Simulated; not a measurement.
# Cr: single-point calculation

The run: single-point calculation of Cr (1 atom in the cell). Method and program: DFT PBE, scalar-relativistic, plane waves, PAW, spin-polarised.

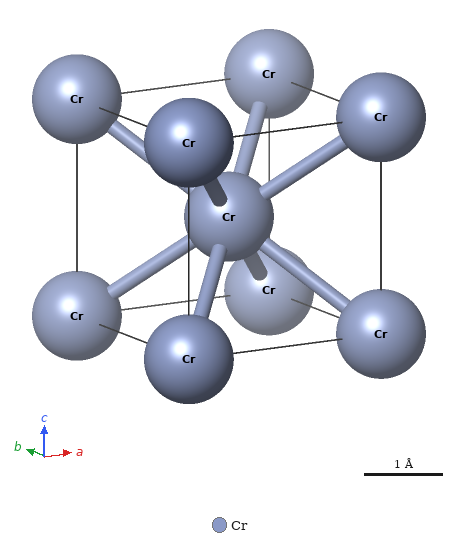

Figure 1. The structure as given in the input (ball-and-stick view of the cell 2 times as large as that of the calculation, set on its symmetry axes, seen at an oblique angle). Near neighbours in the crystal (not all of them lie inside the picture): Cr has 8 Cr at 2.49 Å.

The input
```yaml
crystal:
  lattice:
    - [-1.4399985532, 1.4399985532, 1.4399985532]
    - [1.4399985532, -1.4399985532, 1.4399985532]
    - [1.4399985532, 1.4399985532, -1.4399985532]
  atoms:
    - { symbol: Cr, position: [0.0, 0.0, 0.0], spin: 2.0 }
basis:
  ecutwfc: 420
  ecutrho_ratio: 4
kpoints:
  mp_grid: { grid: [16, 16, 16] }
hamiltonian:
  xc: pbe
scf:
  occupations: { method: gaussian, width: 0.05 }
output:
  forces: true
  stress: true
  eigenvalues: true
  populations: true
magnetization:
  spin_polarized: true
```

Command:
```bash
dft run input.yaml --threads 8 --pin off --max-ram 15360MiB --backend cpu --events-out ev --progress --plain --runs-dir out
```

Output
```
Engine: dft, aarch64-unknown-linux-gnu
Pseudopotentials: kind: paw
Pseudopotential: Cr, paw, valence charge 14, recommended cutoff 420 eV (normal), Cr.paw
Functional definition: PBE
  parameter kappa = 0.804
  parameter beta = 0.06672455060314922
  exchange = pbe_x(kappa = kappa, mu = beta*pi^2/3)
  correlation = pbe_c(beta = beta)
Crystal: 1 atoms, lattice volume = 11.944 Å³
Basis set: ecut = 420 eV, 225 PW (Γ), exchange–correlation on 36×36×36 points (8 copies of the dense FFT grid, shifted against one another)
Bands: 12, of which v1, the nominal top of the filled ones, is band 7 counted from 1 (6 counted from 0)
Symmetry: 48 space group operations
Space group: Im-3m (ITA 229), of the structure as read, at distance tolerance 2.3e-5 Å
Magnetic group: BNS 229.140 (UNI 1642), of the structure as read, at distance tolerance 2.3e-5 Å
k-points: 145 of 4096
Non-local potential: Cr, projectors of the file, l = 0: 3, l = 1: 2, l = 2: 3, l = 3: 1
PAW form: soft (Blöchl's): semilocal exchange-correlation on the pseudo side does not see the compensation charge
PAW one-centre angular grid: Cr, 590 points (default); XC on 64 Gauss nodes
Initial density: superposition of atomic densities (chi_scale 0.1, normalization cell)
Starting moments: Σ|m| = 2 μB on 1 of 1 site
Initial wavefunctions: pseudopotential atomic-orbital guess
Functional: x = pbe(κ = 0.804, μ = 0.2195149727645171), c = pbe(β = 0.06672455060314922)
SCF iter   1: F=—  HF=-3380.533552 eV  |F-HF|=—  |Δ(HF+E_count)|=         —  Δρ=2.68e-1 (↑2.68e-1 ↓8.70e-2)  dr2=5.75e0  dr2_m=2.77e0  M=0.060 μB ∫|m|=0.064 μB  β_m=0.30  ethr=3.10e-3  ⟨swp⟩=3.9  Hψ=16361  notcnv=0
Mixer restart at iter 1: flushing history
preconditioner: auto → none  [metal: Δε(μ)=0.015 eV  Ē_g=9.973 eV  σ=0.050 eV  W_gap=0.16  n_scr=0 (ndim 8)  ℏωp=26.3 eV  f_vac=0.000  D(μ)=0.46/eV (n_scr^D=0)]
SCF iter   2: F=—  HF=-3378.034701 eV  |F-HF|=—  |Δ(HF+E_count)|=    2.50e0  Δρ=1.26e-1 (↑1.26e-1 ↓9.65e-2)  dr2=2.82e-1  dr2_m=1.28e0  M=0.092 μB ∫|m|=0.092 μB  β_m=0.40  ethr=3.10e-3  ⟨swp⟩=2.1  Hψ=9031  notcnv=0  defer=265
SCF iter   3: F=—  HF=-3377.770391 eV  |F-HF|=—  |Δ(HF+E_count)|=   2.64e-1  Δρ=5.57e-2 (↑5.57e-2 ↓5.09e-2)  dr2=2.59e-2  dr2_m=3.00e-1  M=0.062 μB ∫|m|=0.062 μB  β_m=0.55  ethr=2.01e-3  ⟨swp⟩=2.0  Hψ=5568  notcnv=0  defer=256
SCF iter   4: F=—  HF=-3377.728064 eV  |F-HF|=—  |Δ(HF+E_count)|=   4.23e-2  Δρ=3.89e-3 (↑3.02e-3 ↓3.89e-3)  dr2=6.27e-4  dr2_m=1.13e-3  M=0.009 μB ∫|m|=0.009 μB  β_m=0.77  ethr=1.85e-4  ⟨swp⟩=2.6  Hψ=6073  notcnv=0  defer=256
SCF iter   5: F=—  HF=-3377.728346 eV  |F-HF|=—  |Δ(HF+E_count)|=   2.82e-4  Δρ=9.83e-4 (↑9.83e-4 ↓3.02e-4)  dr2=1.59e-4  dr2_m=1.60e-5  M=0.000 μB ∫|m|=0.001 μB  β_m=0.82  ethr=4.48e-6  ⟨swp⟩=1.5  Hψ=4335  notcnv=0  defer=256
SCF iter   6: F=—  HF=-3377.728305 eV  |F-HF|=—  |Δ(HF+E_count)|=   4.02e-5  Δρ=1.11e-4 (↑8.40e-5 ↓1.11e-4)  dr2=2.92e-7  dr2_m=9.29e-7  M=0.000 μB ∫|m|=0.000 μB  β_m=0.91  ethr=1.13e-6  ⟨swp⟩=2.4  Hψ=4801  notcnv=0  defer=256
SCF iter   7: F=—  HF=-3377.728303 eV  |F-HF|=—  |Δ(HF+E_count)|=   2.56e-6  Δρ=4.04e-5 (↑1.62e-5 ↓4.04e-5)  dr2=1.01e-7  dr2_m=6.93e-8  M=0.000 μB ∫|m|=0.000 μB  β_m=0.95  ethr=2.08e-9  ⟨swp⟩=2.0  Hψ=5520  notcnv=0  defer=256
SCF iter   8: F=—  HF=-3377.728303 eV  |F-HF|=—  |Δ(HF+E_count)|=   2.50e-8  Δρ=3.03e-6 (↑3.03e-6 ↓2.89e-6)  dr2=2.25e-10  dr2_m=8.71e-10  M=0.000 μB ∫|m|=0.000 μB  β_m=0.98  ethr=7.18e-10  ⟨swp⟩=3.0  Hψ=5520  notcnv=0  defer=256
SCF iter   9: F=—  HF=-3377.728303 eV  |F-HF|=—  |Δ(HF+E_count)|=  1.02e-10  Δρ=5.82e-7 (↑4.99e-7 ↓5.82e-7)  dr2=3.64e-12  dr2_m=3.01e-11  M=0.000 μB ∫|m|=0.000 μB  β_m=0.99  ethr=1.61e-12  ⟨swp⟩=2.3  Hψ=5491  notcnv=0  defer=256
SCF iter  10: F=-3377.728303 eV  HF=-3377.728303 eV  |F-HF|=9.09e-13  |Δ(HF+E_count)|=  2.27e-12  Δρ=7.61e-8 (↑7.61e-8 ↓3.73e-8)  dr2=5.07e-13  dr2_m=2.37e-13  M=0.000 μB ∫|m|=0.000 μB  ethr=1.00e-12  ⟨swp⟩=4.2  Hψ=11723  notcnv=0
SCF 1 converged in 10 iterations: F = -3377.728303 eV  dr2 = 5.07e-13
  greatest PAW one-centre occupation: 1.000 electrons in one spin orbital (limit 2), on the Cr atom at site 0 (counted from 0), in its partial waves of l = 0
```

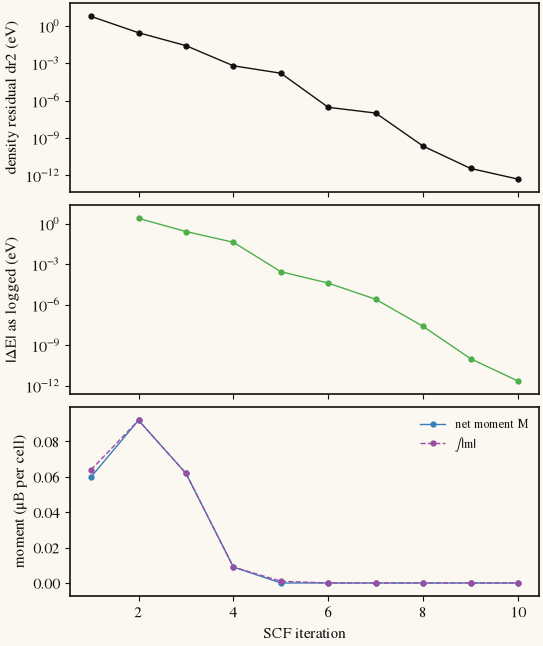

Figure 2. Convergence of the self-consistent field: density residual dr2, size of the energy change and magnetic moment against the SCF iteration. The residual falls at every step. The net moment stays at 0.0 μB per cell, and ∫|m| falls to zero.

```
the search or the solves at the SCF's close seem to have found levels that the self-consistency loop had missed (the run counts 1). By its estimate they hold under 1e-12 electrons; where the run keeps them, the occupations were computed again with them
WARN: the starting moments were not kept: the SCF closed with an absolute magnetisation of 5.0e-7 μB, where they sum to 2 μB in size (1 site). That is at most 0.1 of that sum. Measured as dr2_m measures the in/out step, that magnetisation stands 2.2e-13 eV from none, at or under the dr2_threshold of 1.0e-7 eV: it is no larger than a step whose dr2_m would equal this threshold. The system may hold no moment; this SCF shows only that its start led to no more than that. To try another start: raise the starting moments (crystal.atoms[].spin, magnetization.per_species, magnetization.initial_magnetization, or on a non-collinear deck that types none of these the spinor_matrix: blocks that start its atoms; where the total moment is fixed, keep their sum and leave initial_magnetization as it is; typed ones take the place of any that the run laid by itself, positive ones on a crystal's lanthanoids without a Hubbard term where scf.initial_density.shell_occupations: [] is typed) or, if the notice of its spin-set hold's release reads "site moments contracting" or "site moments show no strong build", lengthen the hold (scf.mixing.spin_hold: { on: { confirm: 4 } }). Each may lead to a state that holds a moment. A second SCF, from the converged charge density, with the starting moments and any scf.initial_density.shell_occupations laid on it anew, would have followed, and was not run: the deck does not ask for one (magnetization.retry_lost_moments is false, the default). To let it run, set magnetization.retry_lost_moments: true and run the deck again, where that key's refused combinations let it; where memory then withholds it, that run's warning says so.
SCF converged after 10 iterations
Magnetization: 0.0000 μB (7.0000 up, 7.0000 down)
Absolute magnetization: 0.0000 μB (∫|ρ↑−ρ↓|, with the PAW one-centre terms)
Spin contamination: 0.0000 ħ² per cell (⟨S²⟩ above its minimum at these occupations)
Per-site moments (μB) at R_I (Å): [(3.9297020390390004e-7, 1.0288371459993306)]
Free energy (F): -3377.728303 eV
Harris-Foulkes:  -3377.728303 eV  (|F-HF|=9.09e-13)
Internal energy: -3377.727205 eV  (E = F + TS)
E sigma→0 (E₀):  -3377.727754 eV
Entropy (-TS):   -0.001097 eV (-1.097 meV/atom)
Fermi energy:    18.664819 eV
--- Per-component energies (eV) ---
  E_band       = -154.508010
  E_kinetic    = 342.433359
  E_local      = -1203.469612  (includes V_loc(G=0)·N_el)
  E_nonlocal   = 78.079860
  E_hartree    = 522.779944
  E_xc         = -139.939575
  E_vxc        = -178.531987  (∫ρ·V_xc dr)
  E_paw        = -1194.429282  (= ΣΔE_a)
  E_vpaw       = -238.579929  (= ΣTr[D̂ρ^β])
  E_aug_tail   = 0.000380  (compensation charges beyond the density's cutoff)
  E_ewald      = -1783.182280
  E_smearing   = -0.001097  (= −TS)
  E_closure    = -0.000000  (closes the sum)
  Σ components = -3377.728303   (vs F -3377.728303, Δ=0.00e0)
--- Forces (eV/Å), atoms counted from 1 ---
  atom   1  Cr    -0.00000000     0.00000000    -0.00000000
  max |Σ_I F_I| component: 1.25e-31 eV/Å
--- Stress (GPa, compression-positive) ---
       -8.045957       0.000000       0.000000
       -0.000000      -8.045957      -0.000000
        0.000000       0.000000      -8.045957
  P = ⅓ Tr σ = -8.0460 GPa (-80.460 kbar)
--- Band table (eV; the first three rows and the last of 290) ---
  k-point 0 ↑: bands = ["-53.1906", "-24.0224", "-24.0224", "-24.0224", "10.9207", "17.8263", "17.8263", "17.8263", "19.8063", "19.8063", "40.7168", "40.7168"]
  k-point 1 ↑: bands = ["-53.1837", "-24.0553", "-24.0326", "-24.0226", "11.0872", "17.7629", "17.8159", "17.9381", "19.7357", "19.8110", "40.2538", "40.6483"]
  k-point 2 ↑: bands = ["-53.1641", "-24.1481", "-24.0616", "-24.0231", "11.5699", "17.5859", "17.7626", "18.2641", "19.5814", "19.8273", "39.0085", "40.2914"]
  k-point 144 ↓: bands = ["-52.8813", "-24.5951", "-24.5951", "-24.5951", "14.5681", "14.5681", "21.0476", "21.0476", "21.0476", "28.9694", "28.9694", "28.9694"]
--- Löwdin populations: 1 site ---
  site symbol       q [e]    m [muB]
     0     Cr     13.8993     0.0000
  spilling = 0.007194 (of n_electrons = 14.000000)
```

File populations.tsv
```
# site	symbol	l	j	q_up	q_dn
# orbitals = lowdin
# n_electrons = 14.000000
# spilling = 0.007194
0	Cr	0_3S	-	0.991666	0.991666
0	Cr	0_4S	-	0.368589	0.368589
0	Cr	1_3P	-	2.995697	2.995697
0	Cr	2_3D	-	2.593687	2.593687
```

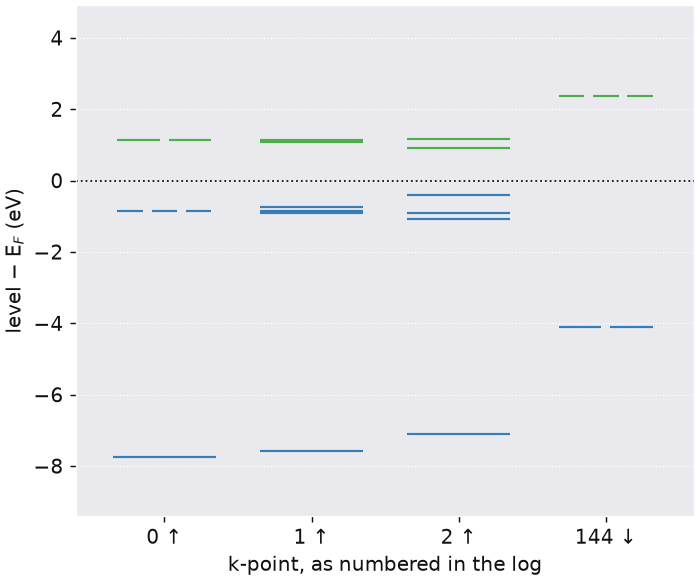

Figure 3. Kohn–Sham levels near the Fermi level (dotted) at the few k-points that the log prints; levels within 0.02 eV of each other stand side by side. The system is metallic on the full mesh.

Summary

| quantity | value |
| --- | --- |
| outcome | converged |
| space group (tolerance 0.01 Å) | Im-3m (229) |
| electrons treated | 14 |
| free energy | −3377.7283 eV |
| Fermi energy | 18.665 eV |
| gap on the k-point mesh | none (metallic) |
| net moment of the cell | 0.00 μB |
| integrated absolute moment | 0.00 μB |
| pressure | −8.05 GPa |
| largest force (length of the vector) | under 0.001 eV/Å |
| hardware | 8 threads of Arm Neoverse V2, 24 GiB of memory available, shared host |
| wall time | 1.3 s (CPU time 4.5 s) |
| peak memory | 0.32 GiB |

The program warns: some starting moments were not kept. The cell is under a tension of 8.0 GPa at this level, so it is not at its equilibrium volume.
